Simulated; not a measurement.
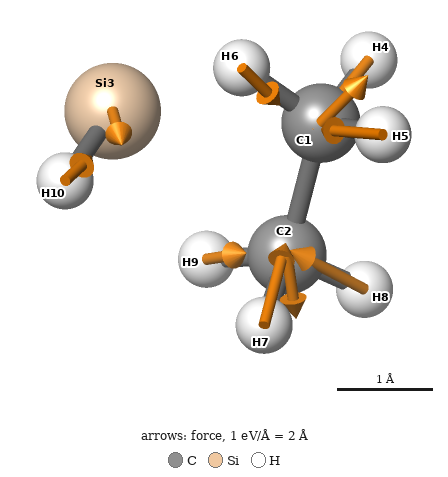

Starting geometry of C$_{2}$H$_{7}$Si (charge +1) with the computed forces as orange arrows. Style: ball-and-stick. Shown at a tilt.

These are results of RKS PBE0-D4/def2-TZVP, not measurements. Set-up: force threshold 0.005 eV/Å; at most 200 steps.

**What follows when this structure is relaxed?**

It isn't relaxed: the largest force vector, on H7, is 0.60 eV/Å. The final displacements follow the starting forces only in part (cosine between the two patterns 0.60). The energy falls by 3.48 kJ/mol in 5 geometry steps. The largest force component goes from 0.53 to 0.005 eV/Å. The largest move after the best rigid fit is that of H10, 0.044 Å. By element the largest moves are H 0.044 Å, Si 0.028 Å, C 0.009 Å. Among the contacts that change: C1–Si3 2.344 → 2.309 Å, C2–Si3 2.394 → 2.363 Å, Si3–H6 1.968 → 1.938 Å, Si3–H10 1.535 → 1.513 Å.

The PBE0-D4/def2-TZVP run behind this (10 atoms in its input) took 17 s (wall time) on 2 threads of Arm Neoverse V1. The command was `dft run in.yaml --threads 2 --pin off --events-out ev --progress --plain --max-ram 4352MiB`. The host was shared, and the program was a development build.
